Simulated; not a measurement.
## Run report: SiNH₆F, molecular dynamics (part 1 of 5)

System: SiNH₆F.
Method: RKS PBE/6-31G*.

It belongs to a series of runs on one base structure; here: dynamics from the highest image of the converged band. Figures and captions count atoms from 1; the log counts them from 0 in places.

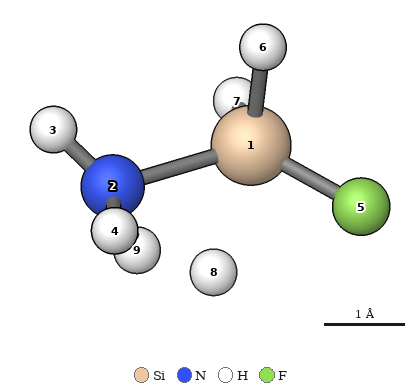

Fig. 1: The input geometry (ball-and-stick view, seen at a tilt; atoms are numbered from 1 in the order of the input). Bond lengths as drawn: F–Si 1.63 Å, H–N 1.03 to 1.25 Å, H–Si 1.50 to 1.51 Å and N–Si 1.91 Å.

Input file
```yaml
crystal:
  periodic: [false, false, false]
  atoms:
    - { symbol: Si, position_ang: [0.127869, -0.061368, 0.11059] }
    - { symbol: "N", position_ang: [0.02123, -0.285606, 2.005581] }
    - { symbol: H, position_ang: [-0.888438, -0.171878, 2.479987] }
    - { symbol: H, position_ang: [0.732622, 0.250203, 2.520045] }
    - { symbol: F, position_ang: [1.473611, 0.4458, -0.666684] }
    - { symbol: H, position_ang: [-0.671295, 1.223079, 0.03311] }
    - { symbol: H, position_ang: [-0.777012, -1.085408, -0.499908] }
    - { symbol: H, position_ang: [1.133066, -1.523628, 0.59572] }
    - { symbol: H, position_ang: [0.620147, -1.293393, 1.557762] }
basis:
  gaussian: { orbitals: "6-31G*" }
hamiltonian:
  xc: pbe
md:
  timestep: 0.5
  n_steps: 200
  ensemble: nve
  temperature: 100.0
  initial_velocities: maxwell_boltzmann
  seed: 10345
```

Launch command:
```bash
dft run input.yaml --threads 1 --pin off --max-ram 2048MiB --backend cpu --events-out ev --progress --plain --runs-dir out
```

Log
```
Engine: dft, aarch64-unknown-linux-gnu
Functional definition: PBE
  parameter kappa = 0.804
  parameter beta = 0.06672455060314922
  exchange = pbe_x(kappa = kappa, mu = beta*pi^2/3)
  correlation = pbe_c(beta = beta)
790 factors; their error is unknown
mean field evaluation 1: about -12166.0599 eV, gradient 5.8e1 eV
mean field evaluation 2: about -12150.5066 eV, gradient 1.0e2 eV
mean field evaluation 4: about -12172.1101 eV, gradient 2.6e0 eV
mean field evaluation 8: about -12172.0776 eV, gradient 1.7e-1 eV
mean field evaluation 16: about -12172.0776 eV, gradient 1.2e-5 eV
mean field -12172.07761753 eV, -447.3156019138 hartree, gradient 1.2e-5 eV, S^2 0.000000; 0 other end points of the search recorded, 0 dependent functions left out
the calculation of the forces begins
reference -12172.07764905 eV, -447.3156030722 hartree; 18, 18 occupied and 43, 43 virtual orbitals, 790 factors
md step     0: t =     0.00 fs  T =   100.0 K  F+E_penalty+E_count = -12172.07761753 eV  E_kin = 0.090482 eV  conserved = -12171.98713554 eV  (25 SCF iters)
these checks for a lower state are left out or cut short: starts, cluster_reference, orbital_swaps, neighbouring_geometries, increment
790 factors; their error is unknown
mean field -12172.07655483 eV, -447.3155628602 hartree, gradient 1.2e-5 eV, S^2 0.000000; 0 other end points of the search recorded, 0 dependent functions left out
the calculation of the forces begins
reference -12172.07658636 eV, -447.3155640189 hartree; 18, 18 occupied and 43, 43 virtual orbitals, 790 factors
md step     1: t =     0.50 fs  T =    98.8 K  F+E_penalty+E_count = -12172.07655483 eV  E_kin = 0.089432 eV  conserved = -12171.98712318 eV  (29 SCF iters)
[... from here on the SCF iterations and repeated set-up lines of each step are left out, up to the last step ...]
md step     2: t =     1.00 fs  T =    95.5 K  F+E_penalty+E_count = -12172.07349773 eV  E_kin = 0.086411 eV  conserved = -12171.98708649 eV  (28 SCF iters)
md step     3: t =     1.50 fs  T =    90.6 K  F+E_penalty+E_count = -12172.06902994 eV  E_kin = 0.081995 eV  conserved = -12171.98703486 eV  (29 SCF iters)
md step     4: t =     2.00 fs  T =    85.1 K  F+E_penalty+E_count = -12172.06397251 eV  E_kin = 0.076993 eV  conserved = -12171.98697987 eV  (29 SCF iters)
md step     5: t =     2.50 fs  T =    79.9 K  F+E_penalty+E_count = -12172.05920093 eV  E_kin = 0.072269 eV  conserved = -12171.98693189 eV  (30 SCF iters)
md step     6: t =     3.00 fs  T =    75.8 K  F+E_penalty+E_count = -12172.05548115 eV  E_kin = 0.068584 eV  conserved = -12171.98689760 eV  (29 SCF iters)
md step     7: t =     3.50 fs  T =    73.5 K  F+E_penalty+E_count = -12172.05336590 eV  E_kin = 0.066488 eV  conserved = -12171.98687836 eV  (29 SCF iters)
md step     8: t =     4.00 fs  T =    73.3 K  F+E_penalty+E_count = -12172.05317352 eV  E_kin = 0.066303 eV  conserved = -12171.98687061 eV  (29 SCF iters)
md step     9: t =     4.50 fs  T =    75.4 K  F+E_penalty+E_count = -12172.05504702 eV  E_kin = 0.068180 eV  conserved = -12171.98686731 eV  (29 SCF iters)
md step    10: t =     5.00 fs  T =    79.8 K  F+E_penalty+E_count = -12172.05906747 eV  E_kin = 0.072207 eV  conserved = -12171.98686086 eV  (29 SCF iters)
md step    11: t =     5.50 fs  T =    86.8 K  F+E_penalty+E_count = -12172.06537413 eV  E_kin = 0.078527 eV  conserved = -12171.98684717 eV  (28 SCF iters)
md step    12: t =     6.00 fs  T =    96.6 K  F+E_penalty+E_count = -12172.07423077 eV  E_kin = 0.087402 eV  conserved = -12171.98682898 eV  (28 SCF iters)
md step    13: t =     6.50 fs  T =   109.6 K  F+E_penalty+E_count = -12172.08598894 eV  E_kin = 0.099173 eV  conserved = -12171.98681619 eV  (28 SCF iters)
md step    14: t =     7.00 fs  T =   126.1 K  F+E_penalty+E_count = -12172.10094001 eV  E_kin = 0.114117 eV  conserved = -12171.98682341 eV  (28 SCF iters)
md step    15: t =     7.50 fs  T =   146.2 K  F+E_penalty+E_count = -12172.11910415 eV  E_kin = 0.132242 eV  conserved = -12171.98686247 eV  (28 SCF iters)
md step    16: t =     8.00 fs  T =   169.2 K  F+E_penalty+E_count = -12172.14006310 eV  E_kin = 0.153128 eV  conserved = -12171.98693515 eV  (28 SCF iters)
md step    17: t =     8.50 fs  T =   194.4 K  F+E_penalty+E_count = -12172.16295077 eV  E_kin = 0.175924 eV  conserved = -12171.98702688 eV  (25 SCF iters)
md step    18: t =     9.00 fs  T =   220.6 K  F+E_penalty+E_count = -12172.18668015 eV  E_kin = 0.199572 eV  conserved = -12171.98710824 eV  (27 SCF iters)
md step    19: t =     9.50 fs  T =   246.7 K  F+E_penalty+E_count = -12172.21038616 eV  E_kin = 0.223243 eV  conserved = -12171.98714277 eV  (27 SCF iters)
md step    20: t =    10.00 fs  T =   272.8 K  F+E_penalty+E_count = -12172.23394628 eV  E_kin = 0.246841 eV  conserved = -12171.98710526 eV  (27 SCF iters)
md step    21: t =    10.50 fs  T =   299.8 K  F+E_penalty+E_count = -12172.25830559 eV  E_kin = 0.271301 eV  conserved = -12171.98700420 eV  (27 SCF iters)
md step    22: t =    11.00 fs  T =   329.8 K  F+E_penalty+E_count = -12172.28528318 eV  E_kin = 0.298387 eV  conserved = -12171.98689571 eV  (27 SCF iters)
md step    23: t =    11.50 fs  T =   364.5 K  F+E_penalty+E_count = -12172.31670005 eV  E_kin = 0.329835 eV  conserved = -12171.98686554 eV  (27 SCF iters)
md step    24: t =    12.00 fs  T =   404.7 K  F+E_penalty+E_count = -12172.35311976 eV  E_kin = 0.366141 eV  conserved = -12171.98697862 eV  (27 SCF iters)
md step    25: t =    12.50 fs  T =   448.4 K  F+E_penalty+E_count = -12172.39294421 eV  E_kin = 0.405717 eV  conserved = -12171.98722767 eV  (27 SCF iters)
md step    26: t =    13.00 fs  T =   491.9 K  F+E_penalty+E_count = -12172.43257857 eV  E_kin = 0.445050 eV  conserved = -12171.98752860 eV  (26 SCF iters)
md step    27: t =    13.50 fs  T =   530.4 K  F+E_penalty+E_count = -12172.46770414 eV  E_kin = 0.479932 eV  conserved = -12171.98777176 eV  (26 SCF iters)
md step    28: t =    14.00 fs  T =   560.4 K  F+E_penalty+E_count = -12172.49492347 eV  E_kin = 0.507040 eV  conserved = -12171.98788356 eV  (26 SCF iters)
md step    29: t =    14.50 fs  T =   580.3 K  F+E_penalty+E_count = -12172.51288500 eV  E_kin = 0.525033 eV  conserved = -12171.98785195 eV  (27 SCF iters)
md step    30: t =    15.00 fs  T =   591.0 K  F+E_penalty+E_count = -12172.52248707 eV  E_kin = 0.534774 eV  conserved = -12171.98771348 eV  (27 SCF iters)
md step    31: t =    15.50 fs  T =   595.5 K  F+E_penalty+E_count = -12172.52632693 eV  E_kin = 0.538803 eV  conserved = -12171.98752349 eV  (27 SCF iters)
md step    32: t =    16.00 fs  T =   597.3 K  F+E_penalty+E_count = -12172.52781600 eV  E_kin = 0.540482 eV  conserved = -12171.98733431 eV  (27 SCF iters)
md step    33: t =    16.50 fs  T =   600.3 K  F+E_penalty+E_count = -12172.53031857 eV  E_kin = 0.543135 eV  conserved = -12171.98718406 eV  (27 SCF iters)
md step    34: t =    17.00 fs  T =   607.2 K  F+E_penalty+E_count = -12172.53651013 eV  E_kin = 0.549417 eV  conserved = -12171.98709296 eV  (27 SCF iters)
md step    35: t =    17.50 fs  T =   620.0 K  F+E_penalty+E_count = -12172.54802153 eV  E_kin = 0.560956 eV  conserved = -12171.98706550 eV  (27 SCF iters)
md step    36: t =    18.00 fs  T =   639.1 K  F+E_penalty+E_count = -12172.56535614 eV  E_kin = 0.578263 eV  conserved = -12171.98709319 eV  (25 SCF iters)
md step    37: t =    18.50 fs  T =   664.1 K  F+E_penalty+E_count = -12172.58804804 eV  E_kin = 0.600893 eV  conserved = -12171.98715498 eV  (26 SCF iters)
md step    38: t =    19.00 fs  T =   693.9 K  F+E_penalty+E_count = -12172.61503866 eV  E_kin = 0.627820 eV  conserved = -12171.98721834 eV  (27 SCF iters)
md step    39: t =    19.50 fs  T =   727.2 K  F+E_penalty+E_count = -12172.64522407 eV  E_kin = 0.657975 eV  conserved = -12171.98724886 eV  (27 SCF iters)
md step    40: t =    20.00 fs  T =   763.4 K  F+E_penalty+E_count = -12172.67800214 eV  E_kin = 0.690771 eV  conserved = -12171.98723129 eV  (26 SCF iters)
md step    41: t =    20.50 fs  T =   802.7 K  F+E_penalty+E_count = -12172.71348579 eV  E_kin = 0.726291 eV  conserved = -12171.98719451 eV  (27 SCF iters)
md step    42: t =    21.00 fs  T =   845.3 K  F+E_penalty+E_count = -12172.75204597 eV  E_kin = 0.764837 eV  conserved = -12171.98720862 eV  (27 SCF iters)
md step    43: t =    21.50 fs  T =   890.7 K  F+E_penalty+E_count = -12172.79325143 eV  E_kin = 0.805910 eV  conserved = -12171.98734180 eV  (27 SCF iters)
md step    44: t =    22.00 fs  T =   936.4 K  F+E_penalty+E_count = -12172.83487294 eV  E_kin = 0.847275 eV  conserved = -12171.98759832 eV  (27 SCF iters)
md step    45: t =    22.50 fs  T =   978.0 K  F+E_penalty+E_count = -12172.87283676 eV  E_kin = 0.884937 eV  conserved = -12171.98789939 eV  (27 SCF iters)
md step    46: t =    23.00 fs  T =  1010.5 K  F+E_penalty+E_count = -12172.90240416 eV  E_kin = 0.914277 eV  conserved = -12171.98812757 eV  (27 SCF iters)
md step    47: t =    23.50 fs  T =  1029.7 K  F+E_penalty+E_count = -12172.91993334 eV  E_kin = 0.931736 eV  conserved = -12171.98819688 eV  (27 SCF iters)
md step    48: t =    24.00 fs  T =  1034.6 K  F+E_penalty+E_count = -12172.92420888 eV  E_kin = 0.936118 eV  conserved = -12171.98809063 eV  (27 SCF iters)
md step    49: t =    24.50 fs  T =  1026.6 K  F+E_penalty+E_count = -12172.91674923 eV  E_kin = 0.928897 eV  conserved = -12171.98785219 eV  (27 SCF iters)
md step    50: t =    25.00 fs  T =  1009.7 K  F+E_penalty+E_count = -12172.90117513 eV  E_kin = 0.913621 eV  conserved = -12171.98755427 eV  (27 SCF iters)
md step    51: t =    25.50 fs  T =   988.9 K  F+E_penalty+E_count = -12172.88209086 eV  E_kin = 0.894820 eV  conserved = -12171.98727082 eV  (27 SCF iters)
md step    52: t =    26.00 fs  T =   969.1 K  F+E_penalty+E_count = -12172.86392779 eV  E_kin = 0.876871 eV  conserved = -12171.98705661 eV  (27 SCF iters)
md step    53: t =    26.50 fs  T =   953.9 K  F+E_penalty+E_count = -12172.85004761 eV  E_kin = 0.863105 eV  conserved = -12171.98694310 eV  (27 SCF iters)
md step    54: t =    27.00 fs  T =   945.3 K  F+E_penalty+E_count = -12172.84222645 eV  E_kin = 0.855290 eV  conserved = -12171.98693631 eV  (27 SCF iters)
md step    55: t =    27.50 fs  T =   943.3 K  F+E_penalty+E_count = -12172.84055754 eV  E_kin = 0.853540 eV  conserved = -12171.98701723 eV  (25 SCF iters)
md step    56: t =    28.00 fs  T =   946.7 K  F+E_penalty+E_count = -12172.84375682 eV  E_kin = 0.856612 eV  conserved = -12171.98714492 eV  (27 SCF iters)
md step    57: t =    28.50 fs  T =   953.3 K  F+E_penalty+E_count = -12172.84981759 eV  E_kin = 0.862553 eV  conserved = -12171.98726414 eV  (26 SCF iters)
md step    58: t =    29.00 fs  T =   961.0 K  F+E_penalty+E_count = -12172.85689280 eV  E_kin = 0.869575 eV  conserved = -12171.98731761 eV  (27 SCF iters)
md step    59: t =    29.50 fs  T =   969.1 K  F+E_penalty+E_count = -12172.86416867 eV  E_kin = 0.876895 eV  conserved = -12171.98727362 eV  (27 SCF iters)
md step    60: t =    30.00 fs  T =   978.3 K  F+E_penalty+E_count = -12172.87231439 eV  E_kin = 0.885158 eV  conserved = -12171.98715659 eV  (27 SCF iters)
md step    61: t =    30.50 fs  T =   990.3 K  F+E_penalty+E_count = -12172.88306530 eV  E_kin = 0.896007 eV  conserved = -12171.98705822 eV  (27 SCF iters)
md step    62: t =    31.00 fs  T =  1006.5 K  F+E_penalty+E_count = -12172.89783705 eV  E_kin = 0.910742 eV  conserved = -12171.98709549 eV  (27 SCF iters)
md step    63: t =    31.50 fs  T =  1026.4 K  F+E_penalty+E_count = -12172.91600971 eV  E_kin = 0.928679 eV  conserved = -12171.98733054 eV  (28 SCF iters)
md step    64: t =    32.00 fs  T =  1045.9 K  F+E_penalty+E_count = -12172.93406165 eV  E_kin = 0.946351 eV  conserved = -12171.98771069 eV  (27 SCF iters)
md step    65: t =    32.50 fs  T =  1059.1 K  F+E_penalty+E_count = -12172.94639501 eV  E_kin = 0.958307 eV  conserved = -12171.98808801 eV  (27 SCF iters)
md step    66: t =    33.00 fs  T =  1060.2 K  F+E_penalty+E_count = -12172.94755268 eV  E_kin = 0.959250 eV  conserved = -12171.98830318 eV  (27 SCF iters)
md step    67: t =    33.50 fs  T =  1045.9 K  F+E_penalty+E_count = -12172.93460405 eV  E_kin = 0.946339 eV  conserved = -12171.98826522 eV  (27 SCF iters)
md step    68: t =    34.00 fs  T =  1017.4 K  F+E_penalty+E_count = -12172.90851663 eV  E_kin = 0.920536 eV  conserved = -12171.98798093 eV  (27 SCF iters)
md step    69: t =    34.50 fs  T =   979.8 K  F+E_penalty+E_count = -12172.87404414 eV  E_kin = 0.886507 eV  conserved = -12171.98753753 eV  (27 SCF iters)
md step    70: t =    35.00 fs  T =   940.8 K  F+E_penalty+E_count = -12172.83834858 eV  E_kin = 0.851278 eV  conserved = -12171.98707017 eV  (28 SCF iters)
md step    71: t =    35.50 fs  T =   908.7 K  F+E_penalty+E_count = -12172.80889329 eV  E_kin = 0.822175 eV  conserved = -12171.98671804 eV  (28 SCF iters)
md step    72: t =    36.00 fs  T =   889.3 K  F+E_penalty+E_count = -12172.79127769 eV  E_kin = 0.804696 eV  conserved = -12171.98658187 eV  (27 SCF iters)
md step    73: t =    36.50 fs  T =   885.2 K  F+E_penalty+E_count = -12172.78767614 eV  E_kin = 0.800985 eV  conserved = -12171.98669160 eV  (26 SCF iters)
md step    74: t =    37.00 fs  T =   894.5 K  F+E_penalty+E_count = -12172.79637049 eV  E_kin = 0.809371 eV  conserved = -12171.98699935 eV  (25 SCF iters)
md step    75: t =    37.50 fs  T =   911.9 K  F+E_penalty+E_count = -12172.81248689 eV  E_kin = 0.825087 eV  conserved = -12171.98739949 eV  (28 SCF iters)
md step    76: t =    38.00 fs  T =   930.4 K  F+E_penalty+E_count = -12172.82963035 eV  E_kin = 0.841864 eV  conserved = -12171.98776662 eV  (28 SCF iters)
md step    77: t =    38.50 fs  T =   943.7 K  F+E_penalty+E_count = -12172.84185573 eV  E_kin = 0.853866 eV  conserved = -12171.98799002 eV  (28 SCF iters)
md step    78: t =    39.00 fs  T =   947.6 K  F+E_penalty+E_count = -12172.84541406 eV  E_kin = 0.857410 eV  conserved = -12171.98800374 eV  (28 SCF iters)
md step    79: t =    39.50 fs  T =   941.6 K  F+E_penalty+E_count = -12172.83980409 eV  E_kin = 0.851996 eV  conserved = -12171.98780781 eV  (28 SCF iters)
md step    80: t =    40.00 fs  T =   928.7 K  F+E_penalty+E_count = -12172.82777431 eV  E_kin = 0.840293 eV  conserved = -12171.98748105 eV  (28 SCF iters)
md step    81: t =    40.50 fs  T =   913.9 K  F+E_penalty+E_count = -12172.81411121 eV  E_kin = 0.826949 eV  conserved = -12171.98716174 eV  (28 SCF iters)
md step    82: t =    41.00 fs  T =   902.4 K  F+E_penalty+E_count = -12172.80353713 eV  E_kin = 0.816551 eV  conserved = -12171.98698593 eV  (28 SCF iters)
md step    83: t =    41.50 fs  T =   897.0 K  F+E_penalty+E_count = -12172.79866379 eV  E_kin = 0.811654 eV  conserved = -12171.98700932 eV  (28 SCF iters)
md step    84: t =    42.00 fs  T =   897.4 K  F+E_penalty+E_count = -12172.79914193 eV  E_kin = 0.811966 eV  conserved = -12171.98717576 eV  (28 SCF iters)
md step    85: t =    42.50 fs  T =   900.8 K  F+E_penalty+E_count = -12172.80246352 eV  E_kin = 0.815101 eV  conserved = -12171.98736262 eV  (28 SCF iters)
md step    86: t =    43.00 fs  T =   904.4 K  F+E_penalty+E_count = -12172.80577553 eV  E_kin = 0.818314 eV  conserved = -12171.98746142 eV  (28 SCF iters)
md step    87: t =    43.50 fs  T =   906.4 K  F+E_penalty+E_count = -12172.80752413 eV  E_kin = 0.820091 eV  conserved = -12171.98743277 eV  (28 SCF iters)
md step    88: t =    44.00 fs  T =   907.1 K  F+E_penalty+E_count = -12172.80810145 eV  E_kin = 0.820796 eV  conserved = -12171.98730517 eV  (28 SCF iters)
md step    89: t =    44.50 fs  T =   908.8 K  F+E_penalty+E_count = -12172.80943987 eV  E_kin = 0.822293 eV  conserved = -12171.98714653 eV  (28 SCF iters)
md step    90: t =    45.00 fs  T =   914.0 K  F+E_penalty+E_count = -12172.81399639 eV  E_kin = 0.826971 eV  conserved = -12171.98702579 eV  (28 SCF iters)
md step    91: t =    45.50 fs  T =   924.7 K  F+E_penalty+E_count = -12172.82368408 eV  E_kin = 0.836694 eV  conserved = -12171.98699033 eV  (28 SCF iters)
md step    92: t =    46.00 fs  T =   941.7 K  F+E_penalty+E_count = -12172.83912018 eV  E_kin = 0.852063 eV  conserved = -12171.98705736 eV  (27 SCF iters)
md step    93: t =    46.50 fs  T =   963.9 K  F+E_penalty+E_count = -12172.85933374 eV  E_kin = 0.872115 eV  conserved = -12171.98721873 eV  (28 SCF iters)
md step    94: t =    47.00 fs  T =   988.5 K  F+E_penalty+E_count = -12172.88189897 eV  E_kin = 0.894455 eV  conserved = -12171.98744440 eV  (28 SCF iters)
md step    95: t =    47.50 fs  T =  1012.1 K  F+E_penalty+E_count = -12172.90342184 eV  E_kin = 0.915735 eV  conserved = -12171.98768684 eV  (28 SCF iters)
md step    96: t =    48.00 fs  T =  1030.5 K  F+E_penalty+E_count = -12172.92031814 eV  E_kin = 0.932436 eV  conserved = -12171.98788173 eV  (28 SCF iters)
md step    97: t =    48.50 fs  T =  1041.0 K  F+E_penalty+E_count = -12172.92983956 eV  E_kin = 0.941885 eV  conserved = -12171.98795504 eV  (27 SCF iters)
md step    98: t =    49.00 fs  T =  1042.6 K  F+E_penalty+E_count = -12172.93120952 eV  E_kin = 0.943364 eV  conserved = -12171.98784526 eV  (28 SCF iters)
md step    99: t =    49.50 fs  T =  1037.7 K  F+E_penalty+E_count = -12172.92651380 eV  E_kin = 0.938974 eV  conserved = -12171.98753973 eV  (27 SCF iters)
md step   100: t =    50.00 fs  T =  1031.9 K  F+E_penalty+E_count = -12172.92078816 eV  E_kin = 0.933676 eV  conserved = -12171.98711263 eV  (27 SCF iters)
md step   101: t =    50.50 fs  T =  1032.3 K  F+E_penalty+E_count = -12172.92079914 eV  E_kin = 0.934077 eV  conserved = -12171.98672199 eV  (27 SCF iters)
md step   102: t =    51.00 fs  T =  1045.6 K  F+E_penalty+E_count = -12172.93261082 eV  E_kin = 0.946066 eV  conserved = -12171.98654447 eV  (28 SCF iters)
md step   103: t =    51.50 fs  T =  1074.5 K  F+E_penalty+E_count = -12172.95893903 eV  E_kin = 0.972266 eV  conserved = -12171.98667320 eV  (28 SCF iters)
md step   104: t =    52.00 fs  T =  1117.1 K  F+E_penalty+E_count = -12172.99778622 eV  E_kin = 1.010731 eV  conserved = -12171.98705560 eV  (27 SCF iters)
md step   105: t =    52.50 fs  T =  1166.8 K  F+E_penalty+E_count = -12173.04324449 eV  E_kin = 1.055719 eV  conserved = -12171.98752567 eV  (27 SCF iters)
md step   106: t =    53.00 fs  T =  1215.8 K  F+E_penalty+E_count = -12173.08799001 eV  E_kin = 1.100087 eV  conserved = -12171.98790289 eV  (28 SCF iters)
md step   107: t =    53.50 fs  T =  1257.6 K  F+E_penalty+E_count = -12173.12602000 eV  E_kin = 1.137939 eV  conserved = -12171.98808104 eV  (27 SCF iters)
md step   108: t =    54.00 fs  T =  1288.9 K  F+E_penalty+E_count = -12173.15431659 eV  E_kin = 1.166263 eV  conserved = -12171.98805384 eV  (28 SCF iters)
md step   109: t =    54.50 fs  T =  1309.8 K  F+E_penalty+E_count = -12173.17301055 eV  E_kin = 1.185123 eV  conserved = -12171.98788711 eV  (27 SCF iters)
md step   110: t =    55.00 fs  T =  1322.7 K  F+E_penalty+E_count = -12173.18443376 eV  E_kin = 1.196764 eV  conserved = -12171.98766951 eV  (27 SCF iters)
md step   111: t =    55.50 fs  T =  1331.0 K  F+E_penalty+E_count = -12173.19177697 eV  E_kin = 1.204302 eV  conserved = -12171.98747529 eV  (27 SCF iters)
md step   112: t =    56.00 fs  T =  1337.9 K  F+E_penalty+E_count = -12173.19793738 eV  E_kin = 1.210590 eV  conserved = -12171.98734705 eV  (25 SCF iters)
md step   113: t =    56.50 fs  T =  1345.6 K  F+E_penalty+E_count = -12173.20483718 eV  E_kin = 1.217541 eV  conserved = -12171.98729609 eV  (28 SCF iters)
```

The PBE/6-31G* dynamics run behind this (9 atoms in its input) took 4.4 min on one thread of Arm Neoverse V2, with a peak memory of 0.11 GiB. The host was shared with other jobs. The program was a development build.
